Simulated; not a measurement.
# What other settings do to the phonons of BiCl3 (model cell, started as ReO3 type)

Aim: a phonon run on BiCl3 (model cell, started as ReO3 type) at the usual settings, then tests of other inputs against it.

Calculated with an electronic-structure code; DFT PBE, scalar-relativistic, plane waves, PAW.

The structure was built from a prototype and need not be the compound's stable phase.

## 1. Starting point

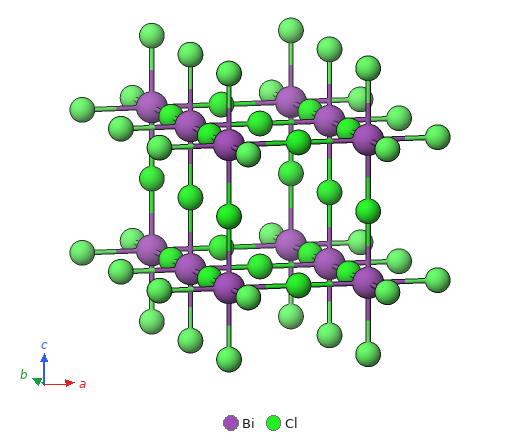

The starting structure, seen slightly off an axis (bismuth purple, chlorine green). 1×2×1 cells are drawn. Some periodic images of atoms are drawn too.

## 2. Linear response at the zone centre

The cell comes from relaxations at this level that are not shown. The zone centre comes first: it holds the modes that light can see, as far as symmetry allows. The response to a homogeneous field gives the Born charges and the dielectric tensor, and its change with displacement the Raman tensors.

Input file input.yaml:

```yaml
crystal:
  lattice:
    - [5.4453001121, 0.0, 0.0]
    - [0.0, 5.4453001121, 0.0]
    - [0.0, 0.0, 5.4453001121]
  atoms:
    - { symbol: Bi, position: [0.0, 0.0, 0.0] }
    - { symbol: Cl, position: [0.5, 0.0, 0.0] }
    - { symbol: Cl, position: [0.0, 0.5, 0.0] }
    - { symbol: Cl, position: [0.0, 0.0, 0.5] }
kpoints:
  mp_grid: { grid: [4, 4, 4] }
hamiltonian:
  xc: pbe
scf:
  occupations: { method: fixed }
output:
  eigenvalues: true
phonons:
  method: dfpt
  dielectric: true
  rigid_motions: translations
  raman: true
```

Launch:

```sh
$ dft run input.yaml --threads 4 --pin off --max-ram 7168MiB --backend cpu --events-out ev --progress --plain --runs-dir out
```

Numbers of over 12 decimals in the logs are rounded to 6 here.

Output:

```text
Engine: dft, aarch64-unknown-linux-gnu
Pseudopotentials: kind: paw
Pseudopotential: Bi, paw, valence charge 15, recommended cutoff 420 eV (normal), Bi.paw
Pseudopotential: Cl, paw, valence charge 7, recommended cutoff 420 eV (normal), Cl.paw
Functional definition: PBE
  parameter kappa = 0.804
  parameter beta = 0.066725
  exchange = pbe_x(kappa = kappa, mu = beta*pi^2/3)
  correlation = pbe_c(beta = beta)
Crystal: 4 atoms, lattice volume = 161.460 Å³
Basis set: ecut = 420 eV, 3119 PW (Γ), exchange–correlation on 80×80×80 points (8 copies of the dense FFT grid, shifted against one another)
Bands: 22, of which v1, the nominal top of the filled ones, is band 18 counted from 1 (17 counted from 0)
Symmetry: 48 space group operations
k-points: 30 of 64 (irreducible under 2 space group operations, time reversal used)
Non-local potential: Bi, projectors of the file, l = 0: 2, l = 1: 2, l = 2: 2, l = 3: 2
Non-local potential: Cl, projectors of the file, l = 0: 2, l = 1: 2, l = 2: 2
PAW form: soft (Blöchl's): semilocal exchange-correlation on the pseudo side does not see the compensation charge
PAW one-centre angular grid: Bi, 590 points (default); XC on 64 Gauss nodes
PAW one-centre angular grid: Cl, 110 points (default); XC on 64 Gauss nodes
Initial density: superposition of atomic densities (neutral atoms: chi_scale 0, normalization atom), corrected by the library's trained network
Initial wavefunctions: pseudopotential atomic-orbital guess
Functional: x = pbe(κ = 0.804, μ = 0.219515), c = pbe(β = 0.066725)
SCF iter   1: F=—  HF=-15638.665183 eV  |F-HF|=—  |Δ(HF+E_count)|=         —  Δρ=1.51e-3  dr2=1.12e-2  ethr=1.77e-3  ⟨swp⟩=5.1  Hψ=2862  notcnv=0  defer=51
preconditioner: auto → Resta (q_TF=auto, 2.125 Å⁻¹)  ε∞=3.2  [insulator: Δε(μ)=1.310 eV  Ē_g=10.083 eV  n_scr=26 (ndim 8)  ℏωp=14.9 eV  f_vac=0.301  ε∞_Penn≈3.2  vacuum switching on, ρ_ref=7.4e-3 e/Å³]
SCF iter   2: F=—  HF=-15638.665195 eV  |F-HF|=—  |Δ(HF+E_count)|=   1.21e-5  Δρ=7.40e-4  dr2=2.69e-3  ethr=3.11e-5  ⟨swp⟩=3.0  Hψ=1395  notcnv=0  defer=52
SCF iter   3: F=—  HF=-15638.666410 eV  |F-HF|=—  |Δ(HF+E_count)|=   1.21e-3  Δρ=2.40e-4  dr2=2.70e-4  ethr=7.48e-6  ⟨swp⟩=2.7  Hψ=1098  notcnv=0  defer=52
SCF iter   4: F=—  HF=-15638.666323 eV  |F-HF|=—  |Δ(HF+E_count)|=   8.66e-5  Δρ=7.34e-5  dr2=1.08e-5  ethr=7.51e-7  ⟨swp⟩=2.9  Hψ=1178  notcnv=0  defer=51
SCF iter   5: F=—  HF=-15638.666323 eV  |F-HF|=—  |Δ(HF+E_count)|=   9.37e-8  Δρ=1.25e-5  dr2=4.28e-7  ethr=3.00e-8  ⟨swp⟩=2.4  Hψ=927  notcnv=0  defer=46
SCF iter   6: F=—  HF=-15638.666309 eV  |F-HF|=—  |Δ(HF+E_count)|=   1.39e-5  Δρ=2.86e-6  dr2=1.06e-8  ethr=1.19e-9  ⟨swp⟩=2.1  Hψ=1213  notcnv=0  defer=42
SCF iter   7: F=—  HF=-15638.666309 eV  |F-HF|=—  |Δ(HF+E_count)|=   9.02e-9  Δρ=6.58e-7  dr2=6.98e-10  ethr=2.93e-11  ⟨swp⟩=2.0  Hψ=1200  notcnv=0  defer=42
SCF iter   8: F=-15638.666309 eV  HF=-15638.666309 eV  |F-HF|=1.46e-11  |Δ(HF+E_count)|=  1.07e-10  Δρ=1.01e-7  dr2=2.43e-11  ethr=1.00e-12  ⟨swp⟩=12.6  Hψ=5074  notcnv=0
SCF 1 converged in 8 iterations: F = -15638.666309 eV  dr2 = 2.43e-11
  greatest PAW one-centre occupation: 0.991 electrons in one spin orbital (limit 2), on the Bi atom at site 0 (counted from 0), in its partial waves of l = 2
DFPT response loops at Γ: preconditioner auto → none (the input reference at scf.mixing.eps_inf says where Resta's filter doesn't serve); β = 0.50; Broyden in place of MSR1
── the response to a field inside a basis, on 8×8×8 k-points: an SCF that follows is theirs, and a resumed run solves both again ──
Bands: 19, of which v1, the nominal top of the filled ones, is band 18 counted from 1 (17 counted from 0)
k-points: 20
Initial density: handed on by an earlier stage of this run
Initial wavefunctions: pseudopotential atomic-orbital guess (no wavefunctions were taken with the density)
Eigensolver: Dense (20 Hₖ)
SCF iter   1: F=—  HF=-15638.715404 eV  |F-HF|=—  |Δ(HF+E_count)|=         —  Δρ=8.98e-4  dr2=1.26e-3  ethr=1.00e-1
preconditioner: auto → Resta (q_TF=auto, 2.125 Å⁻¹)  ε∞=4.3  [insulator: Δε(μ)=1.358 eV  Ē_g=8.252 eV  n_scr=26 (ndim 8)  ℏωp=14.9 eV  f_vac=0.300  ε∞_Penn≈4.3]
SCF iter   2: F=—  HF=-15638.715089 eV  |F-HF|=—  |Δ(HF+E_count)|=   3.15e-4  Δρ=3.82e-4  dr2=1.70e-4  ethr=3.49e-6
SCF iter   3: F=—  HF=-15638.715050 eV  |F-HF|=—  |Δ(HF+E_count)|=   3.87e-5  Δρ=8.04e-5  dr2=9.96e-6  ethr=4.73e-7
SCF iter   4: F=—  HF=-15638.715050 eV  |F-HF|=—  |Δ(HF+E_count)|=   9.65e-7  Δρ=1.23e-5  dr2=5.47e-7  ethr=2.77e-8
SCF iter   5: F=—  HF=-15638.715049 eV  |F-HF|=—  |Δ(HF+E_count)|=   7.64e-8  Δρ=2.79e-6  dr2=4.44e-8  ethr=1.52e-9
SCF iter   6: F=—  HF=-15638.715049 eV  |F-HF|=—  |Δ(HF+E_count)|=   2.79e-8  Δρ=1.13e-6  dr2=5.15e-9  ethr=1.23e-10
SCF iter   7: F=—  HF=-15638.715049 eV  |F-HF|=—  |Δ(HF+E_count)|=   1.02e-8  Δρ=2.42e-7  dr2=1.82e-10  ethr=1.43e-11
SCF iter   8: F=-15638.715049 eV  HF=-15638.715049 eV  |F-HF|=1.00e-10  |Δ(HF+E_count)|=   1.38e-9  Δρ=4.75e-8  dr2=7.32e-12  ethr=1.00e-12
SCF 1 converged in 8 iterations: F = -15638.715049 eV  dr2 = 7.32e-12
DFPT response loops at Γ: mixed as the last ones told, above
DFPT response loops at Γ: mixed as the last ones told, above
WARN: field response: the Raman tensors and χ⁽²⁾ stand inside a basis, whose 8×8×8 points do not settle the susceptibility there: take them as unconverged, whatever they are read to err by, and compare with a denser kpoints.mp_grid
WARN: field response: inside a basis, on 8×8×8 points, no mesh in reach settles it: take ε∞, Z* and everything formed from them with what they may err, as stated (eps_inf_uncertainty, zstar_uncertainty_e), and compare with field_mesh: kpoints on a denser kpoints.mp_grid
WARN: field response: ε∞ stands inside a basis, on 8×8×8 points; the force constants stand on the 4×4×4 k-mesh, whose period is 8.26 times the interband length at k = (-0.5000, -0.5000, -0.5000), direct gap 1.266 eV, under 14: take them and everything formed from them as unconverged, and compare with a denser kpoints.mp_grid
SCF converged after 8 iterations
Free energy (F): -15638.666309 eV
Harris-Foulkes:  -15638.666309 eV  (|F-HF|=1.46e-11)
Internal energy: -15638.666309 eV  (E = F + TS)
E sigma→0 (E₀):  -15638.666309 eV
Fermi energy:    0.563926 eV
--- Per-component energies (eV) ---
  E_band       = -353.951469
  E_kinetic    = 780.755534
  E_local      = -3510.196395  (includes V_loc(G=0)·N_el)
  E_nonlocal   = 649.272467
  E_hartree    = 1255.864352
  E_xc         = -471.941852
  E_vxc        = -508.838635  (∫ρ·V_xc dr)
  E_paw        = -12640.508582  (= ΣΔE_a)
  E_vpaw       = -276.672981  (= ΣTr[D̂ρ^β])
  E_aug_tail   = -0.000144  (compensation charges beyond the density's cutoff)
  E_ewald      = -1701.911690
  E_smearing   = -0.000000  (= −TS)
  E_closure    = 0.000000  (closes the sum)
  Σ components = -15638.666309   (vs F -15638.666309, Δ=0.00e0)
--- Band table (eV; the first three rows and the last of 30) ---
  k-point 0: bands = [... 14 lower, -0.9445, -0.8968, -0.8968, -0.8968, 6.1039, 6.5240, 6.5240, 6.5240]
  k-point 1: bands = [... 14 lower, -0.9902, -0.9323, -0.9156, -0.9156, 4.7441, 6.1988, 6.1988, 6.5984]
  k-point 2: bands = [... 14 lower, -0.9672, -0.9448, -0.9160, -0.9160, 2.8725, 5.9900, 5.9900, 7.6647]
  k-point 29: bands = [... 14 lower, -0.4286, -0.4286, -0.4286, 0.5639, 1.8304, 1.8304, 1.8304, 7.4442]
--- Phonons (Γ-DFPT): 3 representative perturbations + reference, on 30 of 64 k-points (Σ response iterations 9) ---
  k mesh reduced under 2 symmetry operations, with k and −k counted as one. Each operation leaves every solved perturbation unchanged. A smaller set is not considered because the run solves the response to a homogeneous field
  ASR residual: 7.204e-5 → 0.000e0 eV/Å²; symmetrization residual: 1.241e-5 eV/Å²
  ASR residual per site (eV/Å²): 1.22e-5 7.20e-5 7.20e-5 7.20e-5
  Γ frequencies (cm⁻¹): -96.94 -96.94 -96.94 0.00 0.00 0.00 2.60 2.60 2.60 39.40 39.40 39.40
  ε∞ (high-frequency dielectric tensor):
        5.280843     0.000000     0.000000
        0.000000     5.280843     0.000000
        0.000000     0.000000     5.280843
  softest optical mode at Γ: -96.94 cm⁻¹; the repairs (sum rule, projections) moved no ω² at Γ by more than (1.30 cm⁻¹)²
  Born effective charges Z* (e; rows j = field, columns β = displacement):
    site 0:
         6.60363    0.00000    0.00000
        -0.00000    6.60363    0.00000
        -0.00000    0.00000    6.60363
    site 1:
        -5.86679    0.00000   -0.00000
         0.00000   -0.36842    0.00000
        -0.00000   -0.00000   -0.36842
    site 2:
        -0.36842   -0.00000    0.00000
         0.00000   -5.86679    0.00000
         0.00000    0.00000   -0.36842
    site 3:
        -0.36842   -0.00000    0.00000
        -0.00000   -0.36842    0.00000
         0.00000    0.00000   -5.86679
  Z* charge neutrality: 7.445e-4 e pre-enforcement
  solved inside a basis spanned on kpoints, on 8×8×8 k-points transformed towards the longest dipole, which do not settle them: ε∞ is read to err by 6.3e-2, Z* by 2.9e-1 e (field_mesh: kpoints solves on kpoints); Z* is corrected for what the basis lacks
  Raman tensors (in the event stream and the table raman_tensors.tsv): an entry may err by 7.5e-3 Å², one of the second-order susceptibility by 3.0e-19 pm/V (basis, points and sum rule); their sum over the sites missed zero by 3.388e-20 Å² ahead of its enforcement
  optical modes at Γ without the LO–TO term, one row a degenerate level:
      ω (cm⁻¹)  modes    IR ((D/Å)²/amu)  static Raman (Å⁴/amu)  depolarisation
        -96.94      3            79.4101                 0.0000               —
          2.60      3             0.0000                 0.0000               —
         39.40      3             2.7622                 0.0000               —
  optical modes at Γ + LO–TO along q̂ = [1.0000, 0.0000, 0.0000]:
      ω (cm⁻¹)  modes    IR ((D/Å)²/amu)  static Raman (Å⁴/amu)  depolarisation
        -96.94      2            52.9401                 0.0000               —
          2.60      3             0.0000                 0.0000               —
         33.43      1             0.0313                 0.0000               —
         39.40      2             1.8415                 0.0000               —
        244.04      1            27.3595                 0.0000               —
  optical modes at Γ + LO–TO along q̂ = [0.0000, 1.0000, 0.0000]:
      ω (cm⁻¹)  modes    IR ((D/Å)²/amu)  static Raman (Å⁴/amu)  depolarisation
        -96.94      2            52.9401                 0.0000               —
          2.60      3             0.0000                 0.0000               —
         33.43      1             0.0313                 0.0000               —
         39.40      2             1.8415                 0.0000               —
        244.04      1            27.3595                 0.0000               —
  optical modes at Γ + LO–TO along q̂ = [0.0000, 0.0000, 1.0000]:
      ω (cm⁻¹)  modes    IR ((D/Å)²/amu)  static Raman (Å⁴/amu)  depolarisation
        -96.94      2            52.9401                 0.0000               —
          2.60      3             0.0000                 0.0000               —
         33.43      1             0.0313                 0.0000               —
         39.40      2             1.8415                 0.0000               —
        244.04      1            27.3595                 0.0000               —
```

Elapsed: 1.9 min, on 4 threads of Arm Neoverse V2, shared host; peak memory 1.5 GiB; 7.3 min of CPU time.

In the SCF lines HF is the Harris–Foulkes energy and dr2 the Hartree energy of the density residual, in eV; the loop may stop once dr2 is under the threshold and the program's other checks hold. Hψ counts applications of the Hamiltonian.

A gap read on the k-mesh alone can miss the band edges.

Numbers from this step:

```
gap on the k-mesh                                       : 1.266 eV
volume per atom                                         : 40.37 Å³
sum-rule residual before enforcement                    : 7.20e-5 eV/Å²
miss of the charge sum rule                             : 7.44e-4 e
estimated error of the dielectric tensor                : 0.06266
estimated error of the Born charges                     : 0.2870 e
point group                                             : m-3m
highest optical mode at the zone centre (no LO-TO term) : 39.4 cm⁻¹
lowest optical zone-centre mode                         : -96.94 cm⁻¹
mean high-frequency dielectric constant                 : 5.281
largest Born charge (third of the trace)                : 6.604 e
top of the zone-centre spectrum with the field          : 244.0 cm⁻¹
```

Without the LO-TO term. Patterns of degenerate modes are one choice out of their space. Modes at Γ, with each element's share of the kinetic energy (negative means imaginary):

| mode | frequency (cm⁻¹) | symmetry | Bi % | Cl % |
| --- | --- | --- | --- | --- |
| 1 | -96.9 | T1u | 24 | 76 |
| 2 | -96.9 | T1u | 24 | 76 |
| 3 | -96.9 | T1u | 24 | 76 |
| 4 | 0.0 | acoustic | 66 | 34 |
| 5 | 0.0 | acoustic | 66 | 34 |
| 6 | 0.0 | acoustic | 66 | 34 |
| 7 | 2.6 | T2u | 0 | 100 |
| 8 | 2.6 | T2u | 0 | 100 |
| 9 | 2.6 | T2u | 0 | 100 |
| 10 | 39.4 | T1u | 10 | 90 |
| 11 | 39.4 | T1u | 10 | 90 |
| 12 | 39.4 | T1u | 10 | 90 |

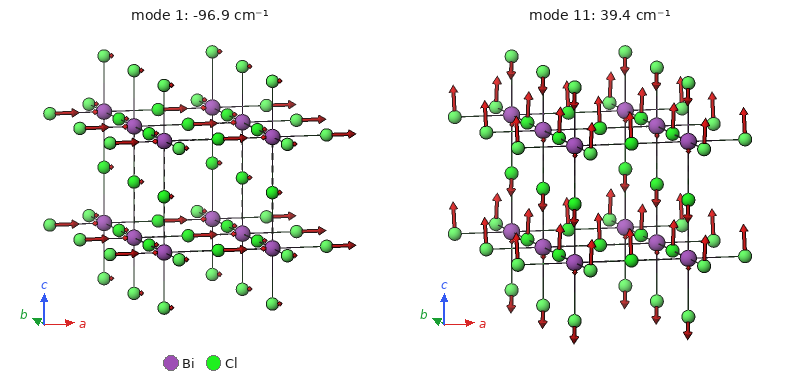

Displacement patterns of modes 1 and 11 at Γ; arrows are exaggerated. 1×2×1 cells are drawn. Some periodic images of atoms are drawn too.

Before it was imposed, the acoustic sum rule was missed by 7.2e-5 eV/Å² and the charge sum rule by 7.4e-4 e. Small misses are needed for a sound result but don't prove that mesh and cutoff are converged. The lowest optical mode is imaginary, 96.9i cm⁻¹, so the energy falls along it.

The log warns of the k mesh: “the force constants stand on the 4×4×4 k-mesh, whose period is 8.26 times the interband length at k = (-0.5000, -0.5000, -0.5000), direct gap 1.266 eV, under 14: take them and everything formed from them as unconverged”.

## 3. Response at finite wavevector

Stability and thermal properties need the whole zone. Linear response on a 2×2×2 q mesh gives force constants as far as a supercell of that size would, and the tensors from the zone-centre run are typed in so that the long-range dipole term is interpolated apart.

input.yaml, the sections that differ from step 2:

```yaml
phonons:
  method: dfpt
  qmesh: [2, 2, 2]
  temperatures: { t_max: 1000, t_step: 50 }
  qpath:
    path:
      - [[0.0, 0.0, 0.0], [0.0, 0.5, 0.0], [0.5, 0.5, 0.0], [0.0, 0.0, 0.0], [0.5, 0.5, 0.5], [0.0, 0.5, 0.0]]
      - [[0.5, 0.5, 0.5], [0.5, 0.5, 0.0]]
    npoints: 10
  non_analytic_term:
    high_frequency_dielectric_tensor: [[5.2808, 0.0, 0.0], [0.0, 5.2808, 0.0], [0.0, 0.0, 5.2808]]
    born_effective_charges:
      - { species: Bi, tensor: [[6.6036, 0.0, 0.0], [0.0, 6.6036, 0.0], [0.0, 0.0, 6.6036]] }
      - { species: Cl, tensor: [[-5.8668, 0.0, 0.0], [0.0, -0.3684, 0.0], [0.0, 0.0, -0.3684]] }
      - { species: Cl, tensor: [[-0.3684, 0.0, 0.0], [0.0, -5.8668, 0.0], [0.0, 0.0, -0.3684]] }
      - { species: Cl, tensor: [[-0.3684, 0.0, 0.0], [0.0, -0.3684, 0.0], [0.0, 0.0, -5.8668]] }
    source: "zone-centre run at this cell"
# crystal, kpoints, hamiltonian, scf, output: as in step 2
```

Output:

```text
[...]
Crystal: 4 atoms, lattice volume = 161.460 Å³
Basis set: ecut = 420 eV, 3119 PW (Γ), exchange–correlation on 80×80×80 points (8 copies of the dense FFT grid, shifted against one another)
Bands: 22, of which v1, the nominal top of the filled ones, is band 18 counted from 1 (17 counted from 0)
Symmetry: 48 space group operations
k-points: 10 of 64
[...]
SCF iter   1: F=—  HF=-15638.665288 eV  |F-HF|=—  |Δ(HF+E_count)|=         —  Δρ=1.53e-3  dr2=1.14e-2  ethr=1.77e-3  ⟨swp⟩=5.2  Hψ=973  notcnv=0  defer=15
[...]
SCF iter   9: F=-15638.666309 eV  HF=-15638.666309 eV  |F-HF|=7.28e-12  |Δ(HF+E_count)|=  1.09e-11  Δρ=9.01e-9  dr2=1.03e-13  ethr=1.00e-12  ⟨swp⟩=10.8  Hψ=1488  notcnv=0
SCF 1 converged in 9 iterations: F = -15638.666309 eV  dr2 = 1.03e-13
[...]
NSCF: frozen V_eff on 10 k-points
[...]
DFPT response loops at q = (0, 0, 0) (fractional): preconditioner auto → none (the input reference at scf.mixing.eps_inf says where Resta's filter doesn't serve); β = 0.50; Broyden in place of MSR1
[...]
SCF converged after 9 iterations
Free energy (F): -15638.666309 eV
[...]
Internal energy: -15638.666309 eV  (E = F + TS)
E sigma→0 (E₀):  -15638.666309 eV
Fermi energy:    0.563927 eV
[...]
--- Band table (eV; the first three rows and the last of 10) ---
  k-point 0: bands = [... 14 lower, -0.9445, -0.8968, -0.8968, -0.8968, 6.1039, 6.5240, 6.5240, 6.5240]
  k-point 1: bands = [... 14 lower, -0.9902, -0.9323, -0.9156, -0.9156, 4.7441, 6.1988, 6.1988, 6.5984]
  k-point 2: bands = [... 14 lower, -0.9672, -0.9448, -0.9160, -0.9160, 2.8725, 5.9900, 5.9900, 7.6647]
  k-point 9: bands = [... 14 lower, -0.4286, -0.4286, -0.4286, 0.5639, 1.8304, 1.8304, 1.8304, 7.4442]
--- Phonons (Γ-DFPT): 3 representative perturbations + reference (Σ response iterations 9) ---
  ASR residual: 3.503e-5 → 0.000e0 eV/Å²; symmetrization residual: 1.068e-5 eV/Å²
  ASR residual per site (eV/Å²): 2.51e-5 3.50e-5 3.50e-5 3.50e-5
[...]
--- Phonons (arbitrary-q DFPT): 4 irreducible q on the 2×2×2 mesh ---
  q = [0.0000, 0.0000, 0.0000] (star 1, of the zone-centre solve; hermiticity 1.35e-5, symmetrization 9.37e-12): -96.94 -96.94 -96.94 -0.00 0.00 0.00 2.59 2.59 2.59 39.40 39.40 39.40
  q = [0.0000, 0.0000, -0.5000] (star 3, 7 solved perturbations in 171 linear systems a pass and spin channel, the states on 27 of 64 k-point pairs; hermiticity 3.10e-6, symmetrization 8.28e-13): -93.86 -93.86 16.60 16.60 28.97 38.01 38.01 40.97 40.97 44.02 118.19 272.45
[...]
sum rule: each row above includes the acoustic sum rule's correction from the zone centre's row sums; it moved no ω² by more than (0.52 cm⁻¹)²
  mesh force constants: q→R imaginary residual 5.36e-47; ASR residual 3.503e-5 → 0.000e0 eV/Å²; symmetrization residual 4.441e-15 eV/Å²
  interpolated dispersion: 63 rows × 12 modes
  density of states and harmonic sums: on the 12×12×12 q-mesh, interpolated from the force constants of a 2×2×2 supercell (with the dipole–dipole term of supplied tensors)
  largest difference from the sums on the solved wave vectors: F 1.61e-1 eV, S 1.61e-4 and C_V 3.23e-5 eV/K
  zero-point energy: 0.053069 eV/cell   skipped modes (ω ≤ 0): 221, of them read as no rigid motion or as one in doubt: 218 (2.628e0 modes/cell left out, lowest -96.94 cm⁻¹)   left out of the sums: 2.19e-1 of the cell's modes: C_V's classical limit lies that fraction below 3 k_B per atom; for a crystal, a wire or a layer, F and S can be off by more, and a phonons.interpolated_qmesh denser along its periods is the remedy for the sampling
```

Run time: 40 s. Hardware: 4 threads; peak memory 0.72 GiB.

This step gave:

```
sum-rule residual before enforcement                    : 3.50e-5 eV/Å²
lowest frequency on the path                            : -96.94 cm⁻¹
highest frequency on the path or at a solved wavevector : 295.6 cm⁻¹
lowest mode on the q mesh (acoustic modes at Γ apart)   : -96.94 cm⁻¹
```

Frequencies (cm⁻¹) solved at each irreducible wavevector; negative means imaginary. Frequencies by wavevector, by row:

| q in reciprocal lattice units | star | mode 1 | mode 2 | mode 3 | mode 4 | mode 10 | mode 11 | mode 12 |
| --- | --- | --- | --- | --- | --- | --- | --- | --- |
| 0 0 0 | 1 | -96.9 | -96.9 | -96.9 | 0 | 39.4 | 39.4 | 39.4 |
| 0 0 -0.5 | 3 | -93.9 | -93.9 | 16.6 | 16.6 | 44 | 118.2 | 272.4 |
| 0 -0.5 -0.5 | 3 | -90.6 | -42.8 | 36.5 | 36.5 | 117.1 | 213.8 | 285.3 |
| -0.5 -0.5 -0.5 | 1 | -43 | -43 | -43 | 74.1 | 212.4 | 212.4 | 295.6 |

Symmetry leaves 4 wavevectors to solve. The lowest mode among them, the acoustic zeros apart, lies at Γ and is imaginary, 96.9i cm⁻¹, so the energy falls along it.

(Continued in part 2 of 3.)

[Logs are printed without paths, hosts, clocks, repeated set-up lines and the standing remarks that a program may print on its own settings, such as how far it seeks lower states.]

[Hosts, paths, dates, database ids (printed as entryN), source tags and the programs' standing remarks are cut or masked in the printed files.]
